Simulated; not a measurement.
**C6H17InS (charge +1, doublet): density, localisation and related maps**

```tsv
atom	x (Å)	y (Å)	z (Å)
In	0.3208	-0.7357	-0.1150
S	0.3323	-0.3990	2.7177
H	0.2820	-1.6956	3.1044
H	1.6652	-0.3011	2.9353
C	2.2219	0.2001	-0.5715
C	2.3632	0.6560	-2.0192
H	2.9814	-0.5556	-0.3050
H	2.3257	1.0357	0.1404
H	3.3508	1.1208	-2.1772
H	2.2861	-0.1796	-2.7319
H	1.6085	1.4074	-2.3020
C	-1.1288	1.3608	-0.3039
C	-0.3830	2.5668	0.1264
H	-1.8801	0.9285	0.3714
H	-1.3244	1.2103	-1.3753
H	-1.0591	3.4453	0.0553
H	-0.0593	2.5216	1.1781
H	0.4788	2.7939	-0.5192
C	-1.2145	-2.2618	-0.1647
C	-2.4973	-1.9288	0.5862
H	-0.7149	-3.1559	0.2496
H	-1.4054	-2.4722	-1.2302
H	-3.1755	-2.7984	0.5865
H	-2.3227	-1.6649	1.6431
H	-3.0516	-1.0986	0.1206
```

Geometry: r2SCAN-D4/def2-SVP; core potentials replace the inner electrons of In.

All numbers below come from UKS PBE0-D4/def2-TZVP.

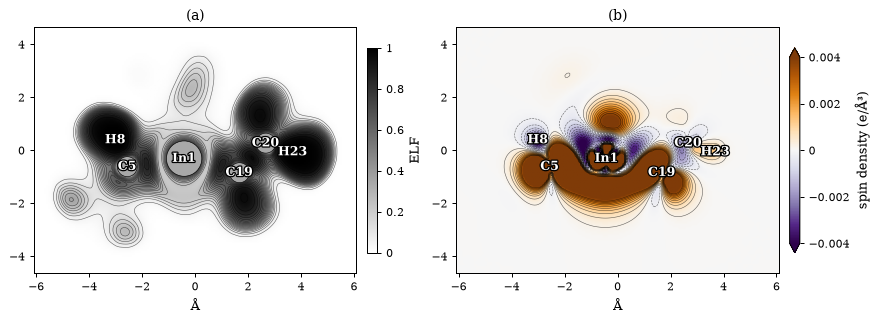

Figure 1. (a) electron localisation function; (b) spin density on the plane of atoms In1, C5 and H8. Grey discs cover the atomic cores in the ELF map.

Q: What does the map show?

A: Atoms in the plane: In, C and H.
C–In (2.17 Å): the ELF peaks at about 0.85 in the valence shell of C, 0.7 Å from its nucleus, and drops to about 0.20 between the two atoms.
C–H (1.10 Å): the ELF climbs to about 1 towards the hydrogen, as it does in any bond to H (a covalent bond by its length).
C–C (1.52 Å): the ELF peaks at about 0.95 between the atoms, as expected for a shared electron pair.
The unpaired spin (1 electron) lies mostly on C12 (about 0.6) and In1 (about 0.1), in electrons by Hirshfeld's partition.

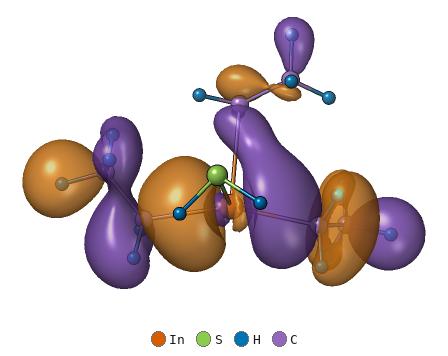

Figure 2. The HOMO−1 (α) at ±0.06 Å⁻³ᐟ² (orange and purple are the two phases), seen at a tilt.

Q: Describe this orbital and give its energy.

A: It lies mainly on C19 (about 25 %), In1 (about 20 %), C5 (about 15 %) and C20 (about 5 %). Its energy is −11.05 eV.

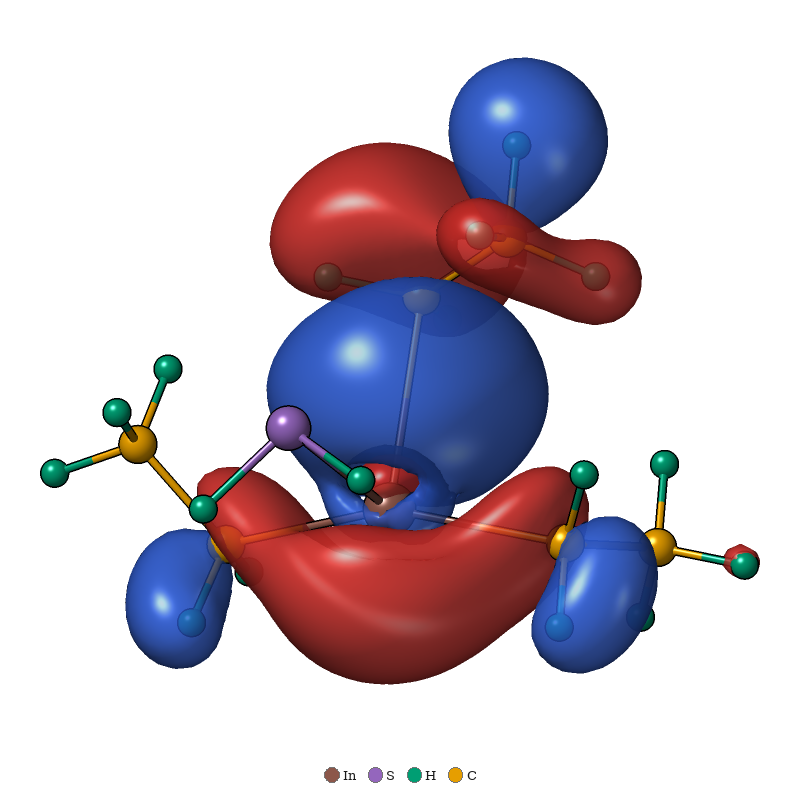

Figure 3. One frontier orbital at ±0.06 Å⁻³ᐟ² (blue and red are the two phases), seen across its widest extent.

Q: Which orbital is it: HOMO (β) or LUMO (β)?

A: The LUMO (β), at −7.37 eV. By Hirshfeld shares it lies mainly on C12 (about 40 %), In1 (about 25 %) and C13 (about 5 %).

The PBE0-D4/def2-TZVP single point behind this (25 atoms in its input) needed 37 s of wall time on 4 threads of Arm Neoverse V2. Command: `dft run in.yaml --threads 4 --pin off --events-out ev --progress --plain --max-ram 6963MiB`. The host was shared, so the time is rough. The program was a development build.
